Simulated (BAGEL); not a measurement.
# C2H6BFO (SMILES COB(C)F): a chain of runs

Wanted: a single-point energy (HF/cc-pVDZ), then the energy (NEVPT2(2,2)/cc-pVDZ) of C2H6BFO. 

Program for the calculation: BAGEL 1.2.2.

1 further run of the same task is left out (set aside as unsound or not needed).

### 1 Starting point

C2H6BFO has 11 atoms, charge 0, and is taken as a singlet. SMILES: `COB(C)F`. The C4–H10 distance was set to 1.744 Å, away from the relaxed value. At this shape a bond of the SMILES string is far longer than usual.

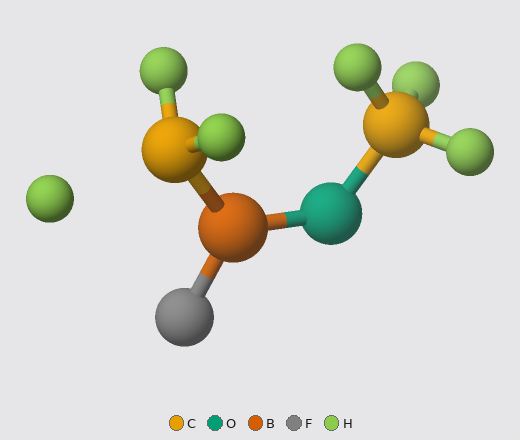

The structure, seen from a chosen angle (carbon amber, oxygen teal, boron orange, fluorine grey, hydrogen green).

### 2 A single-point energy at HF/cc-pVDZ (density fitting with svp-jkfit) (run 1)

input.json reads:

```json
{ "bagel" : [

{
  "title" : "molecule",
  "basis" : "cc-pvdz.json",
  "df_basis" : "svp-jkfit",
  "geometry" : [
    { "atom" : "C", "xyz" : [ -3.66017274,  1.74615418,  1.45921628 ] },
    { "atom" : "O", "xyz" : [ -1.53725441,  2.72257567,  0.18591882 ] },
    { "atom" : "B", "xyz" : [  0.46509939,  1.31454074, -0.52008287 ] },
    { "atom" : "C", "xyz" : [  0.79504558, -1.59677133, -0.06976113 ] },
    { "atom" : "F", "xyz" : [  2.28037031,  2.60427882, -1.70513012 ] },
    { "atom" : "H", "xyz" : [ -3.83799596,  2.68345834,  3.28922706 ] },
    { "atom" : "H", "xyz" : [ -5.35091070,  2.14904379,  0.34711245 ] },
    { "atom" : "H", "xyz" : [ -3.52713602, -0.29248236,  1.76081657 ] },
    { "atom" : "H", "xyz" : [  0.70887406, -2.06750211,  1.94204130 ] },
    { "atom" : "H", "xyz" : [  3.68005266, -2.66980507, -1.24740821 ] },
    { "atom" : "H", "xyz" : [ -0.71087717, -2.67750570, -0.98703419 ] }
  ]
},
{ "title" : "hf" },
{ "title" : "print", "file" : "orbitals.molden", "orbitals" : true }

]}
```

The basis set cc-pVDZ is read from a file made from the Basis Set Exchange's data (not shown).

Launch:

```bash
$ BAGEL_NUM_THREADS=1 BAGEL input.json > input.out
```

The log of the run:

```text
* using 1 threads per process

  ===============================================================
  ===============================================================

  *** Geometry ***

  { "atom" : "C", "xyz" : [     -3.660173,      1.746154,      1.459216 ] },
  { "atom" : "O", "xyz" : [     -1.537254,      2.722576,      0.185919 ] },
  { "atom" : "B", "xyz" : [      0.465099,      1.314541,     -0.520083 ] },
  { "atom" : "C", "xyz" : [      0.795046,     -1.596771,     -0.069761 ] },
  { "atom" : "F", "xyz" : [      2.280370,      2.604279,     -1.705130 ] },
  { "atom" : "H", "xyz" : [     -3.837996,      2.683458,      3.289227 ] },
  { "atom" : "H", "xyz" : [     -5.350911,      2.149044,      0.347112 ] },
  { "atom" : "H", "xyz" : [     -3.527136,     -0.292482,      1.760817 ] },
  { "atom" : "H", "xyz" : [      0.708874,     -2.067502,      1.942041 ] },
  { "atom" : "H", "xyz" : [      3.680053,     -2.669805,     -1.247408 ] },
  { "atom" : "H", "xyz" : [     -0.710877,     -2.677506,     -0.987034 ] },

  Number of auxiliary basis functions:      487

  Since a DF basis is specified, we compute 2- and 3-index integrals:
    o Being stored without compression. Storage requirement is 0.039 GB

  Number of basis functions:      100
  Number of electrons      :       40

    * METHOD: MOLECULE                             0.23

  *** RHF ***

  === Nuclear Repulsion ===
   169.6256673700

      * DIIS with orbital gradients will be used.

  === RHF iteration (cc-pvdz.json) ===
      0       -277.97037090          0.01458290           0.06
      1       -278.17392288          0.00860845           0.05
      2       -278.23941454          0.00149413           0.05
      3       -278.24198525          0.00053114           0.06
      4       -278.24224146          0.00011494           0.06
      5       -278.24225831          0.00003006           0.06
      6       -278.24225969          0.00001414           0.06
      7       -278.24225999          0.00000322           0.05
      8       -278.24226000          0.00000085           0.05
      9       -278.24226000          0.00000029           0.06
     10       -278.24226000          0.00000014           0.06
     11       -278.24226000          0.00000004           0.05
     12       -278.24226000          0.00000001           0.05
     13       -278.24226000          0.00000001           0.05
    * SCF iteration converged.

    * Permanent dipole moment:
           (    1.052073,     0.644764,    -0.659989) a.u.

    * METHOD: HF                                   0.93

    * METHOD: PRINT                                0.02

  ===============================================================
```

It took 1.4 s on 1 thread of AMD EPYC 9R45 (Zen 5), shared host; peak memory 0.14 GiB.

### 3 A single-point energy at NEVPT2(2,2)/cc-pVDZ (density fitting with svp-jkfit) (run 2)

nevpt2.json reads:

```json
{ "bagel": [

{
  "title": "molecule",
  "basis": "cc-pvdz.json",
  "df_basis": "svp-jkfit",
  "angstrom": "false",
  "geometry": [
    { "atom": "C", "xyz": [    -3.66017274,     1.74615418,     1.45921628 ] },
    { "atom": "O", "xyz": [    -1.53725441,     2.72257567,     0.18591882 ] },
    { "atom": "B", "xyz": [     0.46509939,     1.31454074,    -0.52008287 ] },
    { "atom": "C", "xyz": [     0.79504558,    -1.59677133,    -0.06976113 ] },
    { "atom": "F", "xyz": [     2.28037031,     2.60427882,    -1.70513012 ] },
    { "atom": "H", "xyz": [    -3.83799596,     2.68345834,     3.28922706 ] },
    { "atom": "H", "xyz": [    -5.35091070,     2.14904379,     0.34711245 ] },
    { "atom": "H", "xyz": [    -3.52713602,    -0.29248236,     1.76081657 ] },
    { "atom": "H", "xyz": [     0.70887406,    -2.06750211,     1.94204130 ] },
    { "atom": "H", "xyz": [     3.68005266,    -2.66980507,    -1.24740821 ] },
    { "atom": "H", "xyz": [    -0.71087717,    -2.67750570,    -0.98703419 ] }
  ]
},

{ "title": "hf" },

{ "title": "casscf", "nstate": 1, "nact": 2, "nclosed": 19, "active": [20, 21], "maxiter": 200, "natocc": "true" },

{ "title": "nevpt2", "nstate": 1, "nact": 2, "nclosed": 19, "active": [20, 21], "maxiter": 200, "natocc": "true", "ncore": 5 },

{ "title": "print", "file": "orbitals.molden", "orbitals": "true" }

]}
```

The basis set cc-pVDZ is read from a file made from the Basis Set Exchange's data (not shown).

Launch:

```bash
$ BAGEL_NUM_THREADS=1 BAGEL nevpt2.json > nevpt2.out
```

The log of the run:

```text
* using 1 threads per process

  ===============================================================
  ===============================================================

  *** Geometry ***

  { "atom" : "C", "xyz" : [     -3.660173,      1.746154,      1.459216 ] },
  { "atom" : "O", "xyz" : [     -1.537254,      2.722576,      0.185919 ] },
  { "atom" : "B", "xyz" : [      0.465099,      1.314541,     -0.520083 ] },
[... 7 lines of this table left out ...]
  { "atom" : "H", "xyz" : [     -0.710877,     -2.677506,     -0.987034 ] },

  Number of auxiliary basis functions:      487

  Since a DF basis is specified, we compute 2- and 3-index integrals:
    o Being stored without compression. Storage requirement is 0.039 GB

  Number of basis functions:      100
  Number of electrons      :       40

    * METHOD: MOLECULE                             0.22

  *** RHF ***

[... 11 lines left out ...]
    * SCF iteration converged.
[... 1 line left out ...]
    * Permanent dipole moment:
[... 27 lines left out ...]
    * Second-order optimization converged. *

     guess   0:   closed 1.                   open ..

  === FCI iteration ===

      0  0      -278.24039498     8.30e-02      0.00
      1  0      -278.28148661     1.36e-03      0.00
      2  0 *    -278.28150133     3.36e-16      0.00

     * ci vector, state   0, <S^2> = 0.0000
       2.     0.9706461861
       .2    -0.2405119153

    * METHOD: CASSCF                               3.78

    * freezing 5 orbitals

  === DF-NEVPT2 calculation ===

    * 3-index integral transformation done
    * assembly done

      NEVPT2 correlation energy:   -0.7149751138      0.27

          (+0)     -0.6636915833
          (+0)'    -0.0136072721
          (+1)     -0.0068447353
          (+1)'    -0.0000000000
          (+2)     -0.0003508042
          (-1)     -0.0255860925
          (-1)'     0.0000000000
          (-2)     -0.0048946265

      NEVPT2 total energy:       -278.9964764402

    * METHOD: NEVPT2                               0.40

    * METHOD: PRINT                                0.02

  ===============================================================
```

Run time: 5.7 s. Hardware: 1 thread of AMD EPYC 9R45 (Zen 5), shared host; peak memory 0.14 GiB.

### 4 Summary of results

```
                                quantity          value
         run 1, HF/cc-pVDZ: total energy  -278.24226 Eh
        run 1, HF/cc-pVDZ: dipole moment         3.56 D
          run 1, HF/cc-pVDZ: HOMO energy      -11.30 eV
          run 1, HF/cc-pVDZ: LUMO energy        2.93 eV
        run 1, HF/cc-pVDZ: HOMO–LUMO gap       14.24 eV
run 2, NEVPT2(2,2)/cc-pVDZ: total energy  -278.99648 Eh
```
